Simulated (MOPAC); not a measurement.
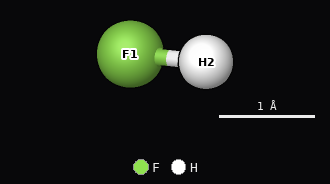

Fig. 1: The input geometry (ball-and-stick view, seen at an oblique angle; atoms are numbered from 1 in the order of the input).

**Geometry relaxation, with input and output: HF**

HF, computed with PM6-DH+, closed shell, dispersion DH+ (MOPAC 23.2.5).

The run did not end well. The atoms were displaced at random from an optimised geometry.

**What the program printed**
```
MOPAC v23.2.5
PM6-DH+ CALCULATION RESULTS

 *  PM6-DH+    - CORRECT DISPERSION AND HYDROGEN BOND TERMS USING PM6-DH+
 *  THREADS=1  - MULTI-THREADING NOT USED
 *  CYCLES=    - DO A MAXIMUM OF 300 STEPS
 *  GNORM      - EXIT WHEN GRADIENT NORM DROPS BELOW 0.020
 *  AUX        - OUTPUT AUXILIARY INFORMATION
 *  GRADIENTS  - ALL GRADIENTS TO BE PRINTED
 *  DISP       - PRINT DISPERSION AND HYDROGEN BOND ENERGIES
 *  MULLIK     - THE MULLIKEN ANALYSIS TO BE PERFORMED
PM6-DH+ CYCLES=300 GNORM=0.02 DISP MULLIK GRADIENTS AUX(PRECISION=6) THREADS=1
 job FH
 F
   ATOM   CHEMICAL          X               Y               Z
  NUMBER   SYMBOL      (ANGSTROMS)     (ANGSTROMS)     (ANGSTROMS)

     1       F         -0.38570800  *   0.16085200  *  -0.18720700  *
     2       H          0.39470800  *  -0.14598600  *   0.20597200  *

          CARTESIAN COORDINATES

    NO.       ATOM           X           Y           Z

     1         F         -0.3857      0.1609     -0.1872
     2         H          0.3947     -0.1460      0.2060

 "Third-Generation Hydrogen-Bonding Corrections for Semiempirical QM Methods and Force Fields"

           Empirical Formula: H F  =     2 atoms

      MOLECULAR POINT GROUP   :   C*v

      RHF CALCULATION, NO. OF DOUBLY OCCUPIED LEVELS = 4

          Geometry optimization using EF

          DIAGONAL MATRIX USED AS START HESSIAN
```

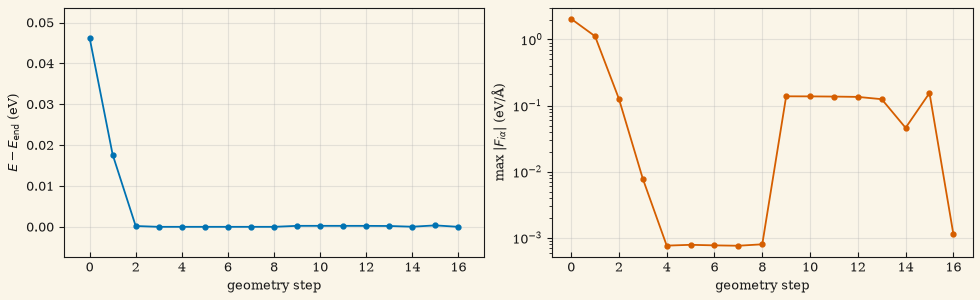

Fig. 2: Progress of the relaxation, step by step (steps are counted from 0).

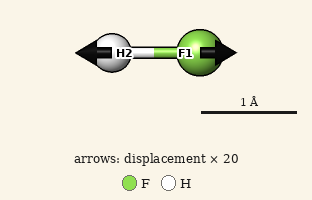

Fig. 3: The starting structure with the displacements as black arrows, magnified 20 times (ball-and-stick view, seen at a tilt). The two geometries are laid on each other by the best rigid fit. The relaxation stopped without meeting its thresholds, so the last structure isn't shown to be converged. After 16 geometry steps the energy has fallen by 0.046 eV. The largest force component goes from 2.1 to 0.0011 eV/Å. The largest moves after the best rigid fit, 0.020 Å, are those of F1 and H2. Largest moves by element: F 0.020 Å, H 0.020 Å. Distances before and after: F1–H2 0.926 → 0.966 Å. (Atoms are counted from 1 in the order of the input.)

```
 CYCLE:     1 TIME:   0.000 TIME LEFT:  2.00D  GRAD.:    79.420 HEAT: -62.54546
 CYCLE:     2 TIME:   0.008 TIME LEFT:  2.00D  GRAD.:    43.575 HEAT: -63.20493
 CYCLE:     3 TIME:   0.000 TIME LEFT:  2.00D  GRAD.:     4.809 HEAT: -63.60796
 CYCLE:     4 TIME:   0.000 TIME LEFT:  2.00D  GRAD.:     0.335 HEAT: -63.61251
 CYCLE:     5 TIME:   0.000 TIME LEFT:  2.00D  GRAD.:     0.032 HEAT: -63.61253
 CYCLE:     6 TIME:   0.000 TIME LEFT:  2.00D  GRAD.:     0.032 HEAT: -63.61253
 CYCLE:     7 TIME:   0.000 TIME LEFT:  2.00D  GRAD.:     0.034 HEAT: -63.61253
 CYCLE:     8 TIME:   0.000 TIME LEFT:  2.00D  GRAD.:     0.034 HEAT: -63.61253
 CYCLE:     9 TIME:   0.008 TIME LEFT:  2.00D  GRAD.:     0.033 HEAT: -63.61253
 NUMERICAL PROBLEMS IN BRACKETING LAMBDA  -55010.210128720173       -55010210.128720172       -55010.210128775187        53742101.413253710        54886.206018911340
  GOING FOR FIXED STEP SIZE....
 NUMERICAL PROBLEMS IN BRACKETING LAMBDA  -55010.210128720173       -55010210.128720172       -55010.210128775187        53742101.413253710        54886.206018911340
  GOING FOR FIXED STEP SIZE....
 NUMERICAL PROBLEMS IN BRACKETING LAMBDA  -55010.210128720173       -55010210.128720172       -55010.210128775187        53742101.413253710        54886.206018911340
  GOING FOR FIXED STEP SIZE....
 CYCLE:    10 TIME:   0.000 TIME LEFT:  2.00D  GRAD.:     5.414 HEAT: -63.60692
 CYCLE:    11 TIME:   0.000 TIME LEFT:  2.00D  GRAD.:     5.408 HEAT: -63.60692
 CYCLE:    12 TIME:   0.000 TIME LEFT:  2.00D  GRAD.:     5.380 HEAT: -63.60698
 CYCLE:    13 TIME:   0.008 TIME LEFT:  2.00D  GRAD.:     5.340 HEAT: -63.60707
 CYCLE:    14 TIME:   0.000 TIME LEFT:  2.00D  GRAD.:     4.993 HEAT: -63.60775
 CYCLE:    15 TIME:   0.000 TIME LEFT:  2.00D  GRAD.:     1.935 HEAT: -63.61182
 CYCLE:    16 TIME:   0.000 TIME LEFT:  2.00D  GRAD.:     6.395 HEAT: -63.60435
 CYCLE:    17 TIME:   0.000 TIME LEFT:  2.00D  GRAD.:     0.043 HEAT: -63.61253

 HEAT OF FORMATION IS ESSENTIALLY STATIONARY

 -------------------------------------------------------------------------------
 PM6-DH+ CYCLES=300 GNORM=0.02 DISP MULLIK GRADIENTS AUX(PRECISION=6) THREADS=1
 job FH
 F

     GEOMETRY OPTIMISED USING EIGENVECTOR FOLLOWING (EF).
     SCF FIELD WAS ACHIEVED

                              PM6-DH+ CALCULATION

          FINAL HEAT OF FORMATION =        -63.61253 KCAL/MOL =    -266.15481 KJ/MOL

          TOTAL ENERGY            =     -11189.93583 KCAL/MOL = ELECTRONIC ENERGY + CORE-CORE REPULSION
          ENERGY OF ATOMS         =      11126.32337 KCAL/MOL
                              SUM =        -63.61246 KCAL/MOL
          DISPERSION ENERGY       =         -0.00007 KCAL/MOL
                              SUM =        -63.61253 KCAL/MOL = FINAL HEAT OF FORMATION

          TOTAL ENERGY            =       -485.24154 EV
          ELECTRONIC ENERGY       =       -560.46390 EV
          CORE-CORE REPULSION     =         75.22236 EV
          COSMO AREA              =         39.77 SQUARE ANGSTROMS
          COSMO VOLUME            =         23.26 CUBIC ANGSTROMS

          GRADIENT NORM           =          0.04341          =       0.03069 PER ATOM
          IONIZATION POTENTIAL    =         15.821425 EV
          HOMO LUMO ENERGIES (EV) =        -15.821  4.112
          NO. OF FILLED LEVELS    =          4
          MOLECULAR WEIGHT        =         20.0063         POINT GROUP:  C*v

          MOLECULAR DIMENSIONS (Angstroms)

            Atom       Atom       Distance
            H     2    F     1     0.96560
            H     2    F     1     0.00000
            H     2    F     1     0.00000

          SCF CALCULATIONS        =         29

          WALL-CLOCK TIME         =      0.031 SECONDS
          COMPUTATION TIME        =      0.012 SECONDS

       FINAL  POINT  AND  DERIVATIVES

   PARAMETER     ATOM    TYPE            VALUE        GRADIENT
      1          1  F    CARTESIAN X    -0.375355     -0.026226  KCAL/ANGSTROM
      2          1  F    CARTESIAN Y     0.190239     -0.013486  KCAL/ANGSTROM
      3          1  F    CARTESIAN Z    -0.225968     -0.008511  KCAL/ANGSTROM
      4          2  H    CARTESIAN X     0.384355      0.026226  KCAL/ANGSTROM
      5          2  H    CARTESIAN Y    -0.175373      0.013486  KCAL/ANGSTROM
      6          2  H    CARTESIAN Z     0.244733      0.008511  KCAL/ANGSTROM

   ATOM   CHEMICAL          X               Y               Z
  NUMBER   SYMBOL      (ANGSTROMS)     (ANGSTROMS)     (ANGSTROMS)

     1       F         -0.37535524  *   0.19023928  *  -0.22596809  *
     2       H          0.38435525  *  -0.17537328  *   0.24473308  *

                             CARTESIAN COORDINATES

   1    F       -0.375355242     0.190239284    -0.225968092
   2    H        0.384355247    -0.175373284     0.244733082

           Empirical Formula: H F  =     2 atoms

      MOLECULAR POINT GROUP   :   C*v

                  EIGENVALUES
 -40.78057 -17.02890 -15.82143 -15.82143   4.11173

              NET ATOMIC CHARGES AND DIPOLE CONTRIBUTIONS

  ATOM NO.   TYPE          CHARGE      No. of ELECS.   s-Pop       p-Pop
    1          F          -0.270582        7.2706     1.96626     5.30433
    2          H           0.270582        0.7294     0.72942
 DIPOLE           X         Y         Z       TOTAL
 POINT-CHG.     0.987    -0.475     0.612     1.255
 HYBRID         0.142    -0.069     0.088     0.181
 SUM            1.130    -0.544     0.700     1.436

          ATOMIC ORBITAL ELECTRON POPULATIONS

     Atom    s        px        py        pz
    1  F   1.96626   1.56937   1.90026   1.83469
    2  H   0.72942

           MULLIKEN POPULATION ANALYSIS

        MULLIKEN POPULATIONS AND CHARGES

      NO.  ATOM   POPULATION      CHARGE
        1    F     7.285019     -0.285019
        2    H     0.714981      0.285019

 *                    *
 * JOB ENDED NORMALLY *
 *                    *

 TOTAL JOB TIME:             0.03 SECONDS

 == MOPAC DONE ==
```

**Trajectory as extended XYZ (Å, eV, eV/Å), 17 frames, from step=0 to step=16**
```
2
Properties=species:S:1:pos:R:3:forces:R:3 step=0 energy=-2.71223
F    -0.3857    0.1609   -0.1872   -2.0514   0.8079  -1.0341
H     0.3947   -0.1460    0.2060    2.0514  -0.8079   1.0341
2
Properties=species:S:1:pos:R:3:forces:R:3 step=1 energy=-2.74083
F    -0.4094    0.1733   -0.2072    1.1206  -0.4454   0.5755
H     0.4184   -0.1584    0.2259   -1.1206   0.4454  -0.5755
2
Properties=species:S:1:pos:R:3:forces:R:3 step=2 energy=-2.75830
F    -0.4012    0.1689   -0.1996    0.1266  -0.0474   0.0589
H     0.4102   -0.1540    0.2184   -0.1266   0.0474  -0.0589
2
Properties=species:S:1:pos:R:3:forces:R:3 step=3 energy=-2.75850
F    -0.4000    0.1684   -0.1991   -0.0078   0.0045  -0.0048
H     0.4090   -0.1535    0.2179    0.0078  -0.0045   0.0048
2
Properties=species:S:1:pos:R:3:forces:R:3 step=4 energy=-2.75850
F    -0.4000    0.1684   -0.1992    0.0006   0.0008  -0.0001
H     0.4090   -0.1536    0.2180   -0.0006  -0.0008   0.0001
2
Properties=species:S:1:pos:R:3:forces:R:3 step=5 energy=-2.75850
F    -0.4000    0.1685   -0.1993    0.0008   0.0006   0.0000
H     0.4090   -0.1536    0.2180   -0.0008  -0.0006   0.0000
2
Properties=species:S:1:pos:R:3:forces:R:3 step=6 energy=-2.75850
F    -0.3998    0.1689   -0.1994    0.0007   0.0008  -0.0001
H     0.4088   -0.1540    0.2182   -0.0007  -0.0008   0.0001
2
Properties=species:S:1:pos:R:3:forces:R:3 step=7 energy=-2.75850
F    -0.3995    0.1694   -0.1996    0.0007   0.0008  -0.0001
H     0.4085   -0.1546    0.2184   -0.0007  -0.0008   0.0001
2
Properties=species:S:1:pos:R:3:forces:R:3 step=8 energy=-2.75850
F    -0.3985    0.1711   -0.2002    0.0006   0.0008  -0.0003
H     0.4075   -0.1563    0.2190   -0.0006  -0.0008   0.0003
2
Properties=species:S:1:pos:R:3:forces:R:3 step=9 energy=-2.75826
F    -0.3973    0.1708   -0.1992   -0.1383   0.0576  -0.0715
H     0.4063   -0.1560    0.2180    0.1383  -0.0576   0.0715
2
Properties=species:S:1:pos:R:3:forces:R:3 step=10 energy=-2.75826
F    -0.3972    0.1711   -0.1993   -0.1379   0.0573  -0.0721
H     0.4062   -0.1562    0.2180    0.1379  -0.0573   0.0721
2
Properties=species:S:1:pos:R:3:forces:R:3 step=11 energy=-2.75826
F    -0.3967    0.1715   -0.1999   -0.1370   0.0571  -0.0720
H     0.4057   -0.1566    0.2187    0.1370  -0.0571   0.0720
2
Properties=species:S:1:pos:R:3:forces:R:3 step=12 energy=-2.75826
F    -0.3952    0.1728   -0.2018   -0.1355   0.0572  -0.0721
H     0.4042   -0.1580    0.2206    0.1355  -0.0572   0.0721
2
Properties=species:S:1:pos:R:3:forces:R:3 step=13 energy=-2.75829
F    -0.3906    0.1768   -0.2074   -0.1251   0.0548  -0.0692
H     0.3996   -0.1619    0.2261    0.1251  -0.0548   0.0692
2
Properties=species:S:1:pos:R:3:forces:R:3 step=14 energy=-2.75847
F    -0.3766    0.1888   -0.2239   -0.0462   0.0234  -0.0290
H     0.3856   -0.1739    0.2427    0.0462  -0.0234   0.0290
2
Properties=species:S:1:pos:R:3:forces:R:3 step=15 energy=-2.75815
F    -0.3785    0.1896   -0.2250    0.1552  -0.0732   0.0950
H     0.3875   -0.1748    0.2438   -0.1552   0.0732  -0.0950
2
Properties=species:S:1:pos:R:3:forces:R:3 step=16 energy=-2.75850
F    -0.3754    0.1902   -0.2260    0.0011   0.0006   0.0004
H     0.3844   -0.1754    0.2447   -0.0011  -0.0006  -0.0004
```

This output came from the following input.

**Input file (run.mop)**
```
PM6-DH+ CYCLES=300 GNORM=0.02 DISP MULLIK GRADIENTS AUX(PRECISION=6) THREADS=1
job FH
F
F     -0.385708 1     0.160852 1    -0.187207 1
H      0.394708 1    -0.145986 1     0.205972 1
```

Launch command:
```bash
mopac run.mop
```

**Outcome**

- outcome: not converged
- total energy: −17.832298 hartree
- dispersion energy: 0.000000 hartree
- heat of formation: −63.61 kcal/mol
- basis functions: 5
- largest force: 0.001 eV/Å
- HOMO: −15.82 eV
- LUMO: 4.11 eV
- dipole moment: 1.44 D
- hardware: 1 thread of AMD EPYC (Zen 5), 128 GiB of memory available, shared host
- peak memory: 0.074 GiB

**What went wrong**

The run did not converge. Its last values aren't those of a finished run. Notes on the run: HEAT OF FORMATION IS ESSENTIALLY STATIONARY.
